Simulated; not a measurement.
# GeH₅F: molecular dynamics (part 1 of 3)

System: GeH₅F.
Method: UKS PBE-D4/def2-SVP.

It belongs to a series of runs on one base structure; here: dynamics from the highest image of the converged band. Figures and captions count atoms from 1; the log counts them from 0 in places.

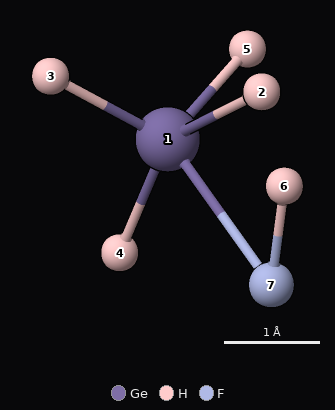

Fig. 1: The input geometry (ball-and-stick view, seen at a tilt; atoms are numbered from 1 in the order of the input). Sticks mark near contacts. Bond lengths as drawn: F–Ge 2.10 Å, F–H 1.17 Å and Ge–H 1.55 to 1.85 Å.

Input file:
```yaml
crystal:
  periodic: [false, false, false]
  atoms:
    - { symbol: Ge, position_ang: [-0.392413, -0.11437, 0.3685] }
    - { symbol: H, position_ang: [1.30494, -0.497204, -0.258207] }
    - { symbol: H, position_ang: [-0.711596, -1.629784, 0.271425] }
    - { symbol: H, position_ang: [-1.708754, 0.670132, 0.103583] }
    - { symbol: H, position_ang: [0.205146, 0.330178, 1.725232] }
    - { symbol: H, position_ang: [1.053836, 0.236247, -0.921817] }
    - { symbol: F, position_ang: [0.248842, 1.004802, -1.288717] }
magnetization:
  spin_polarized: true
basis:
  gaussian: { orbitals: def2-SVP }
hamiltonian:
  xc: pbe
  dispersion: d4
md:
  timestep: 0.5
  n_steps: 200
  ensemble: nve
  temperature: 300.0
  initial_velocities: maxwell_boltzmann
  seed: 8670
```

Machine: 2 threads of Intel Xeon (Emerald Rapids), 16 GiB of memory available, shared host.

Launch command:
```bash
dft run input.yaml --threads 2 --pin off --max-ram 3072MiB --backend cpu --events-out ev --progress --plain --runs-dir out
```

What the program printed:
```
Engine: dft, x86_64-unknown-linux-gnu
Functional definition: PBE
  parameter kappa = 0.804
  parameter beta = 0.06672455060314922
  exchange = pbe_x(kappa = kappa, mu = beta*pi^2/3)
  correlation = pbe_c(beta = beta)
789 factors; their error is unknown
mean field evaluation 1: about -59291.9896 eV, gradient 2.5e1 eV
mean field evaluation 2: about -59283.2374 eV, gradient 5.9e1 eV
mean field evaluation 4: about -59293.7979 eV, gradient 2.4e0 eV
mean field evaluation 8: about -59293.7621 eV, gradient 4.5e-2 eV
mean field -59293.76205937 eV, -2179.0055649266 hartree, gradient 5.3e-5 eV, S^2 0.000000; 0 other end points of the search recorded, 0 dependent functions left out
the calculation of the forces begins
reference -59293.76208972 eV, -2179.0055660417 hartree; 23, 23 occupied and 48, 48 virtual orbitals, 789 factors
md step     0: t =     0.00 fs  T =   300.0 K  F+E_penalty+E_count = -59293.84083631 eV  E_kin = 0.193890 eV  conserved = -59293.64694631 eV  (25 SCF iters)
these checks for a lower state are left out or cut short: starts, cluster_reference, orbital_swaps, neighbouring_geometries, increment
789 factors; their error is unknown
mean field evaluation 16: about -59293.8100 eV, gradient 1.5e-3 eV
mean field -59293.75985851 eV, -2179.0054840461 hartree, gradient 6.1e-6 eV, S^2 0.000000; 0 other end points of the search recorded, 0 dependent functions left out
the calculation of the forces begins
reference -59293.75988888 eV, -2179.0054851625 hartree; 23, 23 occupied and 48, 48 virtual orbitals, 789 factors
md step     1: t =     0.50 fs  T =   296.7 K  F+E_penalty+E_count = -59293.83865614 eV  E_kin = 0.191731 eV  conserved = -59293.64692553 eV  (30 SCF iters)
[... from here on the SCF iterations and repeated set-up lines of each step are left out, up to the last step ...]
md step     2: t =     1.00 fs  T =   286.7 K  F+E_penalty+E_count = -59293.83214508 eV  E_kin = 0.185274 eV  conserved = -59293.64687133 eV  (30 SCF iters)
md step     3: t =     1.50 fs  T =   271.3 K  F+E_penalty+E_count = -59293.82215297 eV  E_kin = 0.175362 eV  conserved = -59293.64679129 eV  (30 SCF iters)
md step     4: t =     2.00 fs  T =   252.6 K  F+E_penalty+E_count = -59293.80993500 eV  E_kin = 0.163238 eV  conserved = -59293.64669747 eV  (30 SCF iters)
md step     5: t =     2.50 fs  T =   232.7 K  F+E_penalty+E_count = -59293.79697487 eV  E_kin = 0.150374 eV  conserved = -59293.64660123 eV  (30 SCF iters)
md step     6: t =     3.00 fs  T =   214.0 K  F+E_penalty+E_count = -59293.78479631 eV  E_kin = 0.138282 eV  conserved = -59293.64651447 eV  (30 SCF iters)
md step     7: t =     3.50 fs  T =   198.6 K  F+E_penalty+E_count = -59293.77477868 eV  E_kin = 0.128331 eV  conserved = -59293.64644745 eV  (30 SCF iters)
md step     8: t =     4.00 fs  T =   188.1 K  F+E_penalty+E_count = -59293.76800347 eV  E_kin = 0.121599 eV  conserved = -59293.64640415 eV  (30 SCF iters)
md step     9: t =     4.50 fs  T =   183.8 K  F+E_penalty+E_count = -59293.76516420 eV  E_kin = 0.118777 eV  conserved = -59293.64638736 eV  (30 SCF iters)
md step    10: t =     5.00 fs  T =   185.9 K  F+E_penalty+E_count = -59293.76653261 eV  E_kin = 0.120138 eV  conserved = -59293.64639478 eV  (30 SCF iters)
md step    11: t =     5.50 fs  T =   194.3 K  F+E_penalty+E_count = -59293.77199394 eV  E_kin = 0.125573 eV  conserved = -59293.64642129 eV  (30 SCF iters)
md step    12: t =     6.00 fs  T =   208.4 K  F+E_penalty+E_count = -59293.78112786 eV  E_kin = 0.134668 eV  conserved = -59293.64645946 eV  (30 SCF iters)
md step    13: t =     6.50 fs  T =   227.2 K  F+E_penalty+E_count = -59293.79331774 eV  E_kin = 0.146813 eV  conserved = -59293.64650517 eV  (30 SCF iters)
md step    14: t =     7.00 fs  T =   249.6 K  F+E_penalty+E_count = -59293.80784737 eV  E_kin = 0.161294 eV  conserved = -59293.64655371 eV  (30 SCF iters)
md step    15: t =     7.50 fs  T =   274.5 K  F+E_penalty+E_count = -59293.82398210 eV  E_kin = 0.177379 eV  conserved = -59293.64660266 eV  (30 SCF iters)
md step    16: t =     8.00 fs  T =   300.7 K  F+E_penalty+E_count = -59293.84102300 eV  E_kin = 0.194374 eV  conserved = -59293.64664945 eV  (26 SCF iters)
md step    17: t =     8.50 fs  T =   327.5 K  F+E_penalty+E_count = -59293.85836457 eV  E_kin = 0.211676 eV  conserved = -59293.64668818 eV  (29 SCF iters)
md step    18: t =     9.00 fs  T =   354.1 K  F+E_penalty+E_count = -59293.87557706 eV  E_kin = 0.228857 eV  conserved = -59293.64672003 eV  (29 SCF iters)
md step    19: t =     9.50 fs  T =   380.1 K  F+E_penalty+E_count = -59293.89241631 eV  E_kin = 0.245658 eV  conserved = -59293.64675823 eV  (29 SCF iters)
md step    20: t =    10.00 fs  T =   405.3 K  F+E_penalty+E_count = -59293.90875804 eV  E_kin = 0.261970 eV  conserved = -59293.64678793 eV  (29 SCF iters)
md step    21: t =    10.50 fs  T =   430.3 K  F+E_penalty+E_count = -59293.92486257 eV  E_kin = 0.278108 eV  conserved = -59293.64675450 eV  (28 SCF iters)
md step    22: t =    11.00 fs  T =   457.2 K  F+E_penalty+E_count = -59293.94209691 eV  E_kin = 0.295495 eV  conserved = -59293.64660227 eV  (27 SCF iters, 3 dispersion substeps)
md step    23: t =    11.50 fs  T =   490.9 K  F+E_penalty+E_count = -59293.96362594 eV  E_kin = 0.317300 eV  conserved = -59293.64632625 eV  (27 SCF iters, 3 dispersion substeps)
md step    24: t =    12.00 fs  T =   539.0 K  F+E_penalty+E_count = -59293.99436021 eV  E_kin = 0.348346 eV  conserved = -59293.64601468 eV  (27 SCF iters, 3 dispersion substeps)
md step    25: t =    12.50 fs  T =   609.0 K  F+E_penalty+E_count = -59294.03943487 eV  E_kin = 0.393579 eV  conserved = -59293.64585624 eV  (27 SCF iters, 3 dispersion substeps)
md step    26: t =    13.00 fs  T =   704.5 K  F+E_penalty+E_count = -59294.10135882 eV  E_kin = 0.455344 eV  conserved = -59293.64601525 eV  (27 SCF iters, 3 dispersion substeps)
md step    27: t =    13.50 fs  T =   821.9 K  F+E_penalty+E_count = -59294.17767924 eV  E_kin = 0.531210 eV  conserved = -59293.64646934 eV  (26 SCF iters, 3 dispersion substeps)
md step    28: t =    14.00 fs  T =   950.7 K  F+E_penalty+E_count = -59294.26140968 eV  E_kin = 0.614409 eV  conserved = -59293.64700111 eV  (28 SCF iters, 3 dispersion substeps)
md step    29: t =    14.50 fs  T =  1078.3 K  F+E_penalty+E_count = -59294.34429173 eV  E_kin = 0.696922 eV  conserved = -59293.64736925 eV  (27 SCF iters, 3 dispersion substeps)
md step    30: t =    15.00 fs  T =  1196.1 K  F+E_penalty+E_count = -59294.42049244 eV  E_kin = 0.773027 eV  conserved = -59293.64746512 eV  (28 SCF iters, 3 dispersion substeps)
md step    31: t =    15.50 fs  T =  1301.4 K  F+E_penalty+E_count = -59294.48840164 eV  E_kin = 0.841069 eV  conserved = -59293.64733291 eV  (27 SCF iters, 3 dispersion substeps)
md step    32: t =    16.00 fs  T =  1397.0 K  F+E_penalty+E_count = -59294.54998330 eV  E_kin = 0.902888 eV  conserved = -59293.64709494 eV  (28 SCF iters, 3 dispersion substeps)
md step    33: t =    16.50 fs  T =  1488.2 K  F+E_penalty+E_count = -59294.60869524 eV  E_kin = 0.961836 eV  conserved = -59293.64685932 eV  (27 SCF iters, 3 dispersion substeps)
md step    34: t =    17.00 fs  T =  1579.9 K  F+E_penalty+E_count = -59294.66780470 eV  E_kin = 1.021114 eV  conserved = -59293.64669063 eV  (28 SCF iters, 3 dispersion substeps)
md step    35: t =    17.50 fs  T =  1675.8 K  F+E_penalty+E_count = -59294.72968936 eV  E_kin = 1.083048 eV  conserved = -59293.64664099 eV  (26 SCF iters, 3 dispersion substeps)
md step    36: t =    18.00 fs  T =  1777.1 K  F+E_penalty+E_count = -59294.79527119 eV  E_kin = 1.148511 eV  conserved = -59293.64676023 eV  (27 SCF iters, 3 dispersion substeps)
md step    37: t =    18.50 fs  T =  1881.6 K  F+E_penalty+E_count = -59294.86316704 eV  E_kin = 1.216084 eV  conserved = -59293.64708262 eV  (27 SCF iters, 3 dispersion substeps)
md step    38: t =    19.00 fs  T =  1982.5 K  F+E_penalty+E_count = -59294.92882759 eV  E_kin = 1.281291 eV  conserved = -59293.64753624 eV  (29 SCF iters, 3 dispersion substeps)
md step    39: t =    19.50 fs  T =  2069.9 K  F+E_penalty+E_count = -59294.98565656 eV  E_kin = 1.337785 eV  conserved = -59293.64787128 eV  (28 SCF iters, 3 dispersion substeps)
md step    40: t =    20.00 fs  T =  2137.4 K  F+E_penalty+E_count = -59295.02919166 eV  E_kin = 1.381428 eV  conserved = -59293.64776356 eV  (26 SCF iters, 3 dispersion substeps)
md step    41: t =    20.50 fs  T =  2189.1 K  F+E_penalty+E_count = -59295.06193440 eV  E_kin = 1.414819 eV  conserved = -59293.64711572 eV  (27 SCF iters, 3 dispersion substeps)
md step    42: t =    21.00 fs  T =  2240.2 K  F+E_penalty+E_count = -59295.09419570 eV  E_kin = 1.447827 eV  conserved = -59293.64636842 eV  (26 SCF iters, 3 dispersion substeps)
md step    43: t =    21.50 fs  T =  2306.9 K  F+E_penalty+E_count = -59295.13717659 eV  E_kin = 1.490928 eV  conserved = -59293.64624862 eV  (24 SCF iters, 3 dispersion substeps)
md step    44: t =    22.00 fs  T =  2391.4 K  F+E_penalty+E_count = -59295.19252119 eV  E_kin = 1.545576 eV  conserved = -59293.64694480 eV  (25 SCF iters, 3 dispersion substeps)
md step    45: t =    22.50 fs  T =  2478.6 K  F+E_penalty+E_count = -59295.24974367 eV  E_kin = 1.601899 eV  conserved = -59293.64784495 eV  (25 SCF iters, 3 dispersion substeps)
md step    46: t =    23.00 fs  T =  2547.9 K  F+E_penalty+E_count = -59295.29495663 eV  E_kin = 1.646682 eV  conserved = -59293.64827481 eV  (27 SCF iters, 3 dispersion substeps)
md step    47: t =    23.50 fs  T =  2588.4 K  F+E_penalty+E_count = -59295.32095525 eV  E_kin = 1.672862 eV  conserved = -59293.64809369 eV  (26 SCF iters, 3 dispersion substeps)
md step    48: t =    24.00 fs  T =  2603.0 K  F+E_penalty+E_count = -59295.32988029 eV  E_kin = 1.682305 eV  conserved = -59293.64757515 eV  (26 SCF iters, 3 dispersion substeps)
md step    49: t =    24.50 fs  T =  2603.0 K  F+E_penalty+E_count = -59295.32939164 eV  E_kin = 1.682341 eV  conserved = -59293.64705042 eV  (26 SCF iters, 3 dispersion substeps)
md step    50: t =    25.00 fs  T =  2600.5 K  F+E_penalty+E_count = -59295.32741324 eV  E_kin = 1.680698 eV  conserved = -59293.64671534 eV  (27 SCF iters, 3 dispersion substeps)
md step    51: t =    25.50 fs  T =  2603.0 K  F+E_penalty+E_count = -59295.32896245 eV  E_kin = 1.682328 eV  conserved = -59293.64663425 eV  (27 SCF iters, 3 dispersion substeps)
md step    52: t =    26.00 fs  T =  2612.5 K  F+E_penalty+E_count = -59295.33530036 eV  E_kin = 1.688478 eV  conserved = -59293.64682247 eV  (25 SCF iters, 3 dispersion substeps)
md step    53: t =    26.50 fs  T =  2624.9 K  F+E_penalty+E_count = -59295.34371020 eV  E_kin = 1.696455 eV  conserved = -59293.64725541 eV  (24 SCF iters, 3 dispersion substeps)
md step    54: t =    27.00 fs  T =  2630.2 K  F+E_penalty+E_count = -59295.34770276 eV  E_kin = 1.699916 eV  conserved = -59293.64778676 eV  (25 SCF iters, 3 dispersion substeps)
md step    55: t =    27.50 fs  T =  2616.9 K  F+E_penalty+E_count = -59295.33938453 eV  E_kin = 1.691283 eV  conserved = -59293.64810198 eV  (25 SCF iters, 3 dispersion substeps)
md step    56: t =    28.00 fs  T =  2578.8 K  F+E_penalty+E_count = -59295.31454052 eV  E_kin = 1.666679 eV  conserved = -59293.64786119 eV  (24 SCF iters, 3 dispersion substeps)
md step    57: t =    28.50 fs  T =  2522.9 K  F+E_penalty+E_count = -59295.27761829 eV  E_kin = 1.630568 eV  conserved = -59293.64705020 eV  (25 SCF iters, 3 dispersion substeps)
md step    58: t =    29.00 fs  T =  2468.0 K  F+E_penalty+E_count = -59295.24132622 eV  E_kin = 1.595071 eV  conserved = -59293.64625542 eV  (26 SCF iters, 3 dispersion substeps)
md step    59: t =    29.50 fs  T =  2431.4 K  F+E_penalty+E_count = -59295.21762324 eV  E_kin = 1.571382 eV  conserved = -59293.64624137 eV  (26 SCF iters, 3 dispersion substeps)
md step    60: t =    30.00 fs  T =  2413.3 K  F+E_penalty+E_count = -59295.20676024 eV  E_kin = 1.559718 eV  conserved = -59293.64704198 eV  (25 SCF iters, 3 dispersion substeps)
md step    61: t =    30.50 fs  T =  2396.6 K  F+E_penalty+E_count = -59295.19682633 eV  E_kin = 1.548923 eV  conserved = -59293.64790320 eV  (25 SCF iters, 3 dispersion substeps)
md step    62: t =    31.00 fs  T =  2361.7 K  F+E_penalty+E_count = -59295.17453225 eV  E_kin = 1.526352 eV  conserved = -59293.64817998 eV  (25 SCF iters, 3 dispersion substeps)
md step    63: t =    31.50 fs  T =  2301.1 K  F+E_penalty+E_count = -59295.13501862 eV  E_kin = 1.487183 eV  conserved = -59293.64783541 eV  (25 SCF iters, 3 dispersion substeps)
md step    64: t =    32.00 fs  T =  2221.6 K  F+E_penalty+E_count = -59295.08302729 eV  E_kin = 1.435826 eV  conserved = -59293.64720111 eV  (25 SCF iters, 3 dispersion substeps)
md step    65: t =    32.50 fs  T =  2137.6 K  F+E_penalty+E_count = -59295.02813528 eV  E_kin = 1.381528 eV  conserved = -59293.64660737 eV  (25 SCF iters, 3 dispersion substeps)
md step    66: t =    33.00 fs  T =  2062.9 K  F+E_penalty+E_count = -59294.97948173 eV  E_kin = 1.333248 eV  conserved = -59293.64623374 eV  (26 SCF iters, 3 dispersion substeps)
md step    67: t =    33.50 fs  T =  2006.3 K  F+E_penalty+E_count = -59294.94284619 eV  E_kin = 1.296704 eV  conserved = -59293.64614252 eV  (26 SCF iters, 3 dispersion substeps)
md step    68: t =    34.00 fs  T =  1970.3 K  F+E_penalty+E_count = -59294.91975062 eV  E_kin = 1.273405 eV  conserved = -59293.64634565 eV  (26 SCF iters, 3 dispersion substeps)
md step    69: t =    34.50 fs  T =  1950.2 K  F+E_penalty+E_count = -59294.90722362 eV  E_kin = 1.260434 eV  conserved = -59293.64678942 eV  (26 SCF iters, 3 dispersion substeps)
md step    70: t =    35.00 fs  T =  1936.1 K  F+E_penalty+E_count = -59294.89857747 eV  E_kin = 1.251300 eV  conserved = -59293.64727781 eV  (25 SCF iters, 3 dispersion substeps)
md step    71: t =    35.50 fs  T =  1917.4 K  F+E_penalty+E_count = -59294.88665897 eV  E_kin = 1.239190 eV  conserved = -59293.64746889 eV  (25 SCF iters, 3 dispersion substeps)
md step    72: t =    36.00 fs  T =  1891.0 K  F+E_penalty+E_count = -59294.86924637 eV  E_kin = 1.222177 eV  conserved = -59293.64706913 eV  (24 SCF iters, 3 dispersion substeps)
md step    73: t =    36.50 fs  T =  1867.4 K  F+E_penalty+E_count = -59294.85310500 eV  E_kin = 1.206884 eV  conserved = -59293.64622143 eV  (25 SCF iters, 3 dispersion substeps)
md step    74: t =    37.00 fs  T =  1865.4 K  F+E_penalty+E_count = -59294.85123316 eV  E_kin = 1.205591 eV  conserved = -59293.64564247 eV  (26 SCF iters, 3 dispersion substeps)
md step    75: t =    37.50 fs  T =  1897.2 K  F+E_penalty+E_count = -59294.87216071 eV  E_kin = 1.226191 eV  conserved = -59293.64596924 eV  (25 SCF iters, 3 dispersion substeps)
md step    76: t =    38.00 fs  T =  1955.7 K  F+E_penalty+E_count = -59294.91092408 eV  E_kin = 1.263968 eV  conserved = -59293.64695560 eV  (26 SCF iters, 3 dispersion substeps)
md step    77: t =    38.50 fs  T =  2018.8 K  F+E_penalty+E_count = -59294.95254832 eV  E_kin = 1.304768 eV  conserved = -59293.64777997 eV  (25 SCF iters, 3 dispersion substeps)
md step    78: t =    39.00 fs  T =  2067.1 K  F+E_penalty+E_count = -59294.98393401 eV  E_kin = 1.335975 eV  conserved = -59293.64795859 eV  (25 SCF iters, 3 dispersion substeps)
md step    79: t =    39.50 fs  T =  2094.8 K  F+E_penalty+E_count = -59295.00148145 eV  E_kin = 1.353882 eV  conserved = -59293.64759943 eV  (26 SCF iters, 3 dispersion substeps)
md step    80: t =    40.00 fs  T =  2108.9 K  F+E_penalty+E_count = -59295.01006904 eV  E_kin = 1.363012 eV  conserved = -59293.64705692 eV  (26 SCF iters, 3 dispersion substeps)
md step    81: t =    40.50 fs  T =  2121.6 K  F+E_penalty+E_count = -59295.01778812 eV  E_kin = 1.371166 eV  conserved = -59293.64662195 eV  (26 SCF iters, 3 dispersion substeps)
md step    82: t =    41.00 fs  T =  2142.7 K  F+E_penalty+E_count = -59295.03126774 eV  E_kin = 1.384832 eV  conserved = -59293.64643601 eV  (26 SCF iters, 3 dispersion substeps)
md step    83: t =    41.50 fs  T =  2176.7 K  F+E_penalty+E_count = -59295.05334383 eV  E_kin = 1.406803 eV  conserved = -59293.64654101 eV  (26 SCF iters, 3 dispersion substeps)
md step    84: t =    42.00 fs  T =  2221.1 K  F+E_penalty+E_count = -59295.08238423 eV  E_kin = 1.435465 eV  conserved = -59293.64691888 eV  (26 SCF iters, 3 dispersion substeps)
md step    85: t =    42.50 fs  T =  2266.9 K  F+E_penalty+E_count = -59295.11255089 eV  E_kin = 1.465092 eV  conserved = -59293.64745881 eV  (25 SCF iters, 3 dispersion substeps)
md step    86: t =    43.00 fs  T =  2302.0 K  F+E_penalty+E_count = -59295.13564908 eV  E_kin = 1.487751 eV  conserved = -59293.64789855 eV  (26 SCF iters, 3 dispersion substeps)
md step    87: t =    43.50 fs  T =  2317.0 K  F+E_penalty+E_count = -59295.14538319 eV  E_kin = 1.497500 eV  conserved = -59293.64788363 eV  (25 SCF iters, 3 dispersion substeps)
md step    88: t =    44.00 fs  T =  2313.9 K  F+E_penalty+E_count = -59295.14271755 eV  E_kin = 1.495481 eV  conserved = -59293.64723635 eV  (26 SCF iters, 3 dispersion substeps)
md step    89: t =    44.50 fs  T =  2308.0 K  F+E_penalty+E_count = -59295.13800527 eV  E_kin = 1.491676 eV  conserved = -59293.64632963 eV  (26 SCF iters, 3 dispersion substeps)
md step    90: t =    45.00 fs  T =  2319.2 K  F+E_penalty+E_count = -59295.14490675 eV  E_kin = 1.498927 eV  conserved = -59293.64597976 eV  (25 SCF iters, 3 dispersion substeps)
md step    91: t =    45.50 fs  T =  2354.8 K  F+E_penalty+E_count = -59295.16851200 eV  E_kin = 1.521939 eV  conserved = -59293.64657280 eV  (25 SCF iters, 3 dispersion substeps)
md step    92: t =    46.00 fs  T =  2401.9 K  F+E_penalty+E_count = -59295.19989457 eV  E_kin = 1.552331 eV  conserved = -59293.64756336 eV  (25 SCF iters, 3 dispersion substeps)
md step    93: t =    46.50 fs  T =  2438.0 K  F+E_penalty+E_count = -59295.22384292 eV  E_kin = 1.575688 eV  conserved = -59293.64815463 eV  (26 SCF iters, 3 dispersion substeps)
md step    94: t =    47.00 fs  T =  2448.6 K  F+E_penalty+E_count = -59295.23061775 eV  E_kin = 1.582539 eV  conserved = -59293.64807877 eV  (26 SCF iters, 3 dispersion substeps)
md step    95: t =    47.50 fs  T =  2433.8 K  F+E_penalty+E_count = -59295.22053204 eV  E_kin = 1.572958 eV  conserved = -59293.64757449 eV  (27 SCF iters, 3 dispersion substeps)
md step    96: t =    48.00 fs  T =  2404.2 K  F+E_penalty+E_count = -59295.20084031 eV  E_kin = 1.553843 eV  conserved = -59293.64699704 eV  (26 SCF iters, 3 dispersion substeps)
md step    97: t =    48.50 fs  T =  2373.1 K  F+E_penalty+E_count = -59295.18031321 eV  E_kin = 1.533725 eV  conserved = -59293.64658834 eV  (26 SCF iters, 3 dispersion substeps)
md step    98: t =    49.00 fs  T =  2350.0 K  F+E_penalty+E_count = -59295.16526825 eV  E_kin = 1.518812 eV  conserved = -59293.64645576 eV  (25 SCF iters, 3 dispersion substeps)
md step    99: t =    49.50 fs  T =  2338.1 K  F+E_penalty+E_count = -59295.15776395 eV  E_kin = 1.511141 eV  conserved = -59293.64662301 eV  (25 SCF iters, 3 dispersion substeps)
md step   100: t =    50.00 fs  T =  2333.5 K  F+E_penalty+E_count = -59295.15520439 eV  E_kin = 1.508162 eV  conserved = -59293.64704215 eV  (25 SCF iters, 3 dispersion substeps)
md step   101: t =    50.50 fs  T =  2326.5 K  F+E_penalty+E_count = -59295.15115274 eV  E_kin = 1.503606 eV  conserved = -59293.64754705 eV  (26 SCF iters, 3 dispersion substeps)
md step   102: t =    51.00 fs  T =  2305.9 K  F+E_penalty+E_count = -59295.13811920 eV  E_kin = 1.490294 eV  conserved = -59293.64782548 eV  (25 SCF iters, 3 dispersion substeps)
md step   103: t =    51.50 fs  T =  2266.7 K  F+E_penalty+E_count = -59295.11251159 eV  E_kin = 1.464966 eV  conserved = -59293.64754602 eV  (26 SCF iters, 3 dispersion substeps)
md step   104: t =    52.00 fs  T =  2216.8 K  F+E_penalty+E_count = -59295.07941119 eV  E_kin = 1.432709 eV  conserved = -59293.64670261 eV  (25 SCF iters, 3 dispersion substeps)
```

Time and hardware: the PBE-D4/def2-SVP dynamics run behind this (7 atoms in its input) needed 1.9 min on 2 threads of Intel Xeon Platinum 8559C (Emerald Rapids). The machine was shared with other jobs. The program was a development build.
